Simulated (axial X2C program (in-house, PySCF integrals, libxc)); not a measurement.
# InB⁺: EOM-IP-CCSD levels

Wanted for InB⁺: EOM-IP-CCSD levels, at the two-component level.

The runs use an in-house X2C program for linear molecules on PySCF integrals; two-component X2C with atomic mean-field terms, In dyall-cv3z, B dyall-v3z.

All values are calculated.

## (1) Set-up

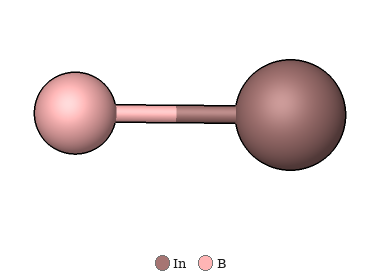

The two atoms at 2.270 Å (indium brown, boron pink).

task.json

```json
{
 "zs": [
  49,
  5
 ],
 "q": 1,
 "bas": [
  "dyall-cv3z",
  "dyall-v3z"
 ],
 "r0": 2.27,
 "eom": "ip",
 "rq": 0,
 "thr": -2.0,
 "nmax": 95,
 "grid": [
  1,
  0.96,
  1.045,
  0.92,
  1.09,
  1.15
 ]
}
```

Keys: zs atomic numbers; q charge; bas basis sets; r0 starting distance in Å; eom kind of EOM run; thr threshold in hartree for freezing inner shells (an s shell follows its p shell); nmax most natural virtual spinors; grid distances as factors.

Command:

```bash
$ python soeom.py task.json out
```

Nuclei are Gaussian, cores are contracted, and the Gaunt term is on.

## (2) EOM-IP-CCSD at 2.217 Å

Reference: the closed shell InB; 16 electrons correlated, 88 virtual spinors; roots sought by Ω: 1/2: 4, 3/2: 3, 5/2: 1.

Output:

```text
two-component X2C + atomic mean field  HF
basis functions 171  fitting functions 915  grid points 5081
iter        total energy     max residual
   1      -5898.828449971     5.08e+00
   2      -5900.356773004     3.73e-02
   3      -5900.365649006     1.22e-02
   4      -5900.367273773     1.62e-03
   5      -5900.367513763     1.13e-03
   6      -5900.367616001     8.76e-04
   7      -5900.367687002     5.86e-04
   8      -5900.367710335     1.55e-04
   9      -5900.367713522     4.21e-05
  10      -5900.367713742     3.87e-06
  11      -5900.367713744     2.08e-06
  12      -5900.367713745     1.17e-06
converged
one-electron -8234.81305972  Coulomb 2441.57923192  exact exchange -162.33625582  xc functional 0.00000000  nuclear repulsion 58.47921366  atomic mean-field constant -3.27684377
correlated 16  virtual 238  natural virtual 88  E(MP2) -0.579633466  MP2 remainder -0.059645154
iter   CCSD correlation   residual
   1     -0.490068181   1.87e-01
   2     -0.507027924   9.57e-02
   3     -0.511766522   5.43e-02
   4     -0.511781568   2.78e-02
   5     -0.512511597   1.60e-02
   6     -0.512596512   8.58e-03
   7     -0.512577533   4.09e-03
   8     -0.512655067   2.32e-03
   9     -0.512589499   1.35e-03
  10     -0.512613409   6.31e-04
  11     -0.512599072   3.49e-04
  12     -0.512604167   2.02e-04
  13     -0.512606004   1.11e-04
  14     -0.512606004   6.59e-05
  15     -0.512607192   3.95e-05
  16     -0.512607483   2.39e-05
  17     -0.512607206   1.45e-05
  18     -0.512607278   8.48e-06
  19     -0.512607074   4.40e-06
  20     -0.512607112   2.34e-06
  21     -0.512607094   1.27e-06
(T) -0.019245030  T1 0.0338  D1 0.0726  max T2 0.151
EOM-IP-CCSD roots
2*Omega      energy/Eh   energy/eV  one-particle weight
    1       0.32103037      8.7357      0.001
    1       0.32923847      8.9590      0.020
    1       0.36462345      9.9219      0.853
    1       0.42543618     11.5767      0.001
    3       0.25291774      6.8822      0.929
    3       0.40505778     11.0222      0.002
    3       0.40930391     11.1377      0.000
    5       0.38746722     10.5435      0.000
```

T1 in the output is the amplitude norm over the root of the electron number; divide by √2 for the Lee–Taylor value.

```csv
Ω,vertical IE (eV),above lowest (cm⁻¹),spinor,weight
3/2,6.882,0,"69% B pπ, 25% In pπ",0.93
1/2,9.922,24520,"33% In sσ, 25% B sσ, 24% In pσ",0.85
```

Run time: 12 s. Hardware: 1 thread of Arm Neoverse V2, shared host; peak memory 0.95 GiB.

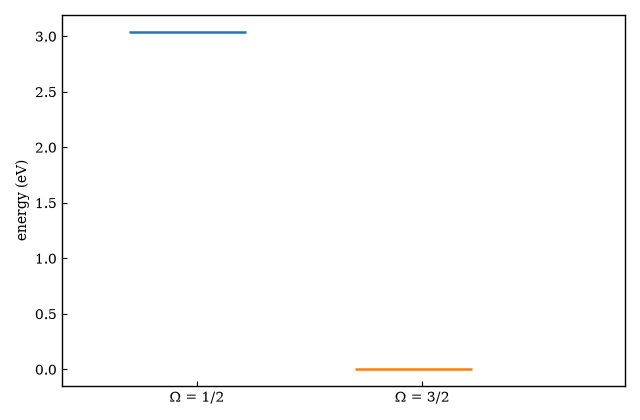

The roots by Ω, from the lowest.

## (3) EOM-IP-CCSD at 2.128 Å

```csv
Ω,vertical IE (eV),above lowest (cm⁻¹),spinor,weight
3/2,7.054,0,"69% B pπ, 25% In pπ",0.93
1/2,9.821,22320,"32% In sσ, 26% In pσ, 23% B sσ",0.82
```

Run time: 12 s. Hardware: 1 thread of Arm Neoverse V2, shared host; peak memory 0.95 GiB.

## (4) EOM-IP-CCSD at 2.317 Å

```csv
Ω,vertical IE (eV),above lowest (cm⁻¹),spinor,weight
3/2,6.698,0,"70% B pπ, 25% In pπ",0.92
1/2,10.047,27010,"34% In sσ, 28% B sσ, 22% In pσ",0.85
```

Run time: 13 s. Hardware: 1 thread of Arm Neoverse V2, shared host; peak memory 0.97 GiB.

## (5) EOM-IP-CCSD at 2.040 Å

```csv
Ω,vertical IE (eV),above lowest (cm⁻¹),spinor,weight
3/2,7.232,0,"68% B pπ, 26% In pπ",0.93
1/2,9.593,19050,"30% In sσ, 28% In pσ, 21% B sσ",0.72
```

It took 12 s on 1 thread of Arm Neoverse V2, shared host; peak memory 0.97 GiB.

## (6) EOM-IP-CCSD at 2.417 Å

```csv
Ω,vertical IE (eV),above lowest (cm⁻¹),spinor,weight
3/2,6.521,0,"70% B pπ, 25% In pπ",0.92
1/2,10.167,29410,"34% In sσ, 32% B sσ, 20% In pσ",0.84
```

Run time: 13 s. Hardware: 1 thread of Arm Neoverse V2, shared host; peak memory 0.98 GiB.

## (7) EOM-IP-CCSD at 2.550 Å

```csv
Ω,vertical IE (eV),above lowest (cm⁻¹),spinor,weight
3/2,6.304,0,"71% B pπ, 25% In pπ",0.91
1/2,10.314,32340,"37% B sσ, 34% In sσ, 17% In pσ",0.82
```

Wall time 13 s (1 thread of Arm Neoverse V2, shared host); peak memory 0.98 GiB.

## (8) Results

| quantity | value |
| --- | --- |
| lowest root at 2.217 Å | Ω = 3/2, 6.882 eV |
| next root led by one particle | Ω = 1/2, about 24520 cm⁻¹ higher |
| T1 of the reference | 0.024 |

**Reading.** Removing an electron from the reference determinant of InB costs 6.88 eV and empties a spinor of 69% B pπ, 25% In pπ. The closed-shell reference lies 0.78 eV above the lowest determinant found, so these energies count from an excited configuration. Errors of 0.1 to 0.3 eV are usual at this size, and roots led by higher excitations are left out, so the list is incomplete, and low states of that kind can be missing. T1 or the largest double amplitude of the reference is raised, which lowers the reliability.
